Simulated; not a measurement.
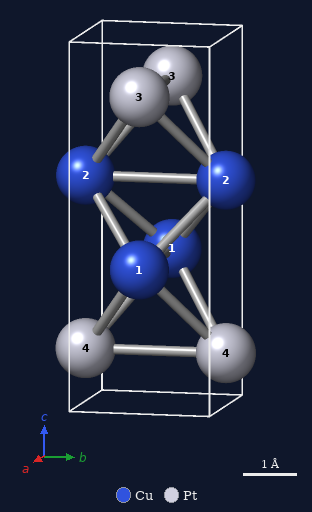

Crystalline CuPt (a generated structure, set up in P4/nmm), before the relaxation. Style: ball-and-stick. Shown: the cell of the calculation, slightly off an axis.

All numbers below come from DFT PBE, scalar-relativistic, plane waves, PAW.

Input file:
```yaml
crystal:
  lattice:
    - [2.7446009336, 0.0, 0.0]
    - [0.0, 2.7446009336, 0.0]
    - [0.0, 0.0, 7.123701052]
  atoms:
    - { symbol: Cu, position: [0.0, 0.5, 0.389711] }
    - { symbol: Cu, position: [0.5, 0.0, 0.610289] }
    - { symbol: Pt, position: [0.0, 0.5, 0.857563] }
    - { symbol: Pt, position: [0.5, 0.0, 0.142437] }
basis:
  ecutwfc: 420
kpoints:
  mp_grid: { grid: [16, 16, 8] }
hamiltonian:
  xc: pbe
scf:
  occupations: { method: gaussian, width: 0.1 }
output:
  forces: true
  stress: true
  eigenvalues: true
relax:
  adjacent_minimum: "off"
  f_tol: 0.01
  max_steps: 30
  cell: { stress_tol: 0.1, fix: [volume] }
```

Launched with:
```bash
dft run input.yaml --threads 1 --pin off --max-ram 3072MiB --backend cpu --events-out ev --progress --plain --runs-dir out
```

### What does the optimiser find from here?

The largest moves relative to the cell, 0.011 Å, are those of Cu1 and Cu2. Cu1 goes along +c. By element the largest moves are Cu 0.011 Å, Pt 0.008 Å. The drawn cell changes at constant volume: a = b 2.745 → 2.755 Å (+0.4 %), c 7.124 → 7.068 Å (−0.8 %). Some distances before and after: Cu1–Cu2 2.497 → 2.482 Å, Cu1–Cu1 2.745 → 2.755 Å, Pt3–Pt3 2.745 → 2.755 Å, Pt3–Pt4 2.808 → 2.813 Å. The space group stays P4/nmm (No. 129). The energy falls by 1.8 meV per cell of the calculation in 3 accepted moves (4 points after the start). The largest force component goes from 0.091 to 0.0093 eV/Å. Pressure: 6.59 GPa at the start and 6.23 GPa at the end. The SCF was repeated once at an unchanged geometry on a basis and grid sized afresh for the cell, which shifted the energy by less than 0.05 meV per cell of the calculation at most. Cost: 2.3 min on 1 thread of Arm Neoverse V1 (shared host), peak memory 0.64 GiB.

History of the run:

| step | E − E(0), meV/atom | largest force component, eV/Å | pressure, GPa | note |
| --- | --- | --- | --- | --- |
| 0 | 0.00 | 0.0909 | 6.59 |  |
| 1 | -0.22 | 0.0629 | 6.43 |  |
| 2 | -0.39 | 0.0181 | 6.31 |  |
| 3 | -0.44 | 0.0093 | 6.22 |  |
| 4 | -0.44 | 0.0093 | 6.23 | same geometry, new basis |

Final geometry:

```xyz
4
Lattice="2.7554 0.0000 0.0000 0.0000 2.7554 0.0000 0.0000 0.0000 7.0682" Properties=species:S:1:pos:R:3 pbc="T T T"
Cu    2.7554    1.3777    2.7653
Cu    1.3777    2.7554    4.3029
Pt    2.7554    1.3777    6.0539
Pt    1.3777    2.7554    1.0143
```
